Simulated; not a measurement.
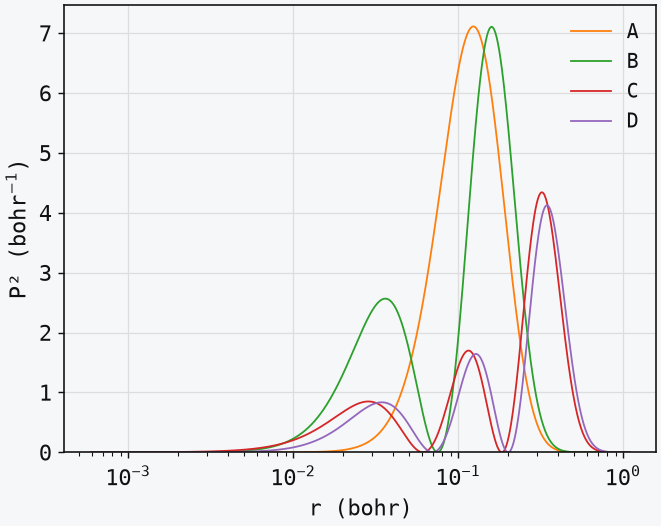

System: Po⁵¹⁺ (Z = 84, 33 electrons), configuration [Ar] 3d10 4s2 4p3 (4p1/2: 2, 4p3/2: 1). Method: Dirac Kohn-Sham, BLYP, spin-unpolarised, spherical densities, finite nucleus; computed with the in-house radial solver.

The plot shows the radial probability densities P² (large components) of 4p1/2, 3d3/2, 3p3/2 and 4p3/2.

Which curve belongs to which orbital?

A is 3d3/2; B is 3p3/2; C is 4p1/2; D is 4p3/2. 3d3/2: outer maximum at 0.123 bohr, ⟨r⟩ = 0.148 bohr, 0 nodes, eigenvalue −5388 eV; 3p3/2: outer maximum at 0.159 bohr, ⟨r⟩ = 0.172 bohr, 1 node, eigenvalue −5835 eV; 4p1/2: outer maximum at 0.321 bohr, ⟨r⟩ = 0.325 bohr, 2 nodes, eigenvalue −3103 eV; 4p3/2: outer maximum at 0.345 bohr, ⟨r⟩ = 0.347 bohr, 2 nodes, eigenvalue −2909 eV.

Time and hardware: the run behind this took 0.07 s of wall time on one thread (processor not recorded).
